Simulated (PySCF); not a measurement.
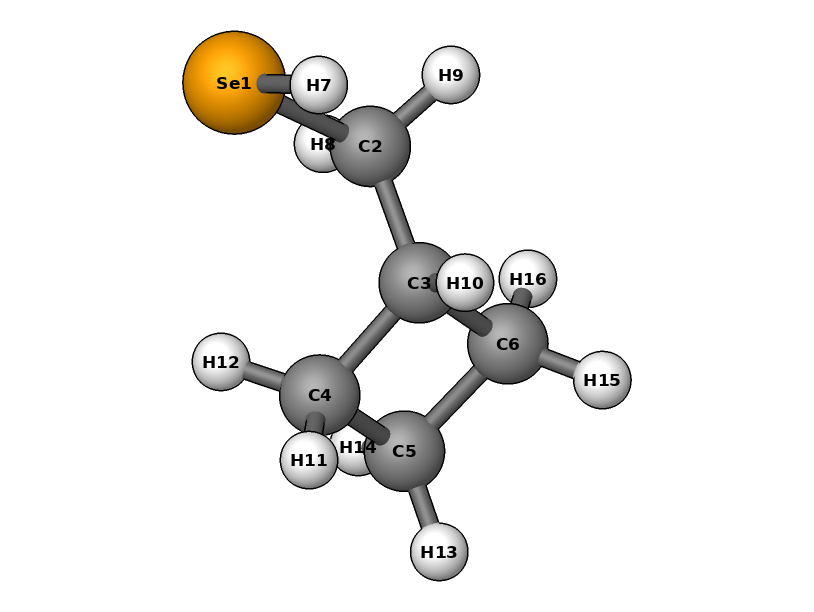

Every bond is drawn as one stick. The geometry was computed by an optimisation with PBE0-D3(BJ)/def2-SVP. No frequency run is at hand to confirm it as a minimum. Computed with PBE0/6-31G* (PySCF 2.14.0).

List the Mayer bond orders of Se1–C2, C2–C3, C3–C4, C3–C6, C4–C5, C5–C6 (bonds between heavy atoms, one of each equivalent set).

| bond | Mayer order | length (Å) |
| --- | --- | --- |
| Se1–C2 | 1.00 | 1.957 |
| C2–C3 | 0.99 | 1.513 |
| C3–C4 | 0.99 | 1.546 |
| C3–C6 | 0.97 | 1.552 |
| C4–C5 | 0.99 | 1.544 |
| C5–C6 | 0.99 | 1.543 |

Time and hardware: the PBE0/6-31G* NMR shielding run behind this (16 atoms in its input) took 13 s on one thread (processor not recorded).
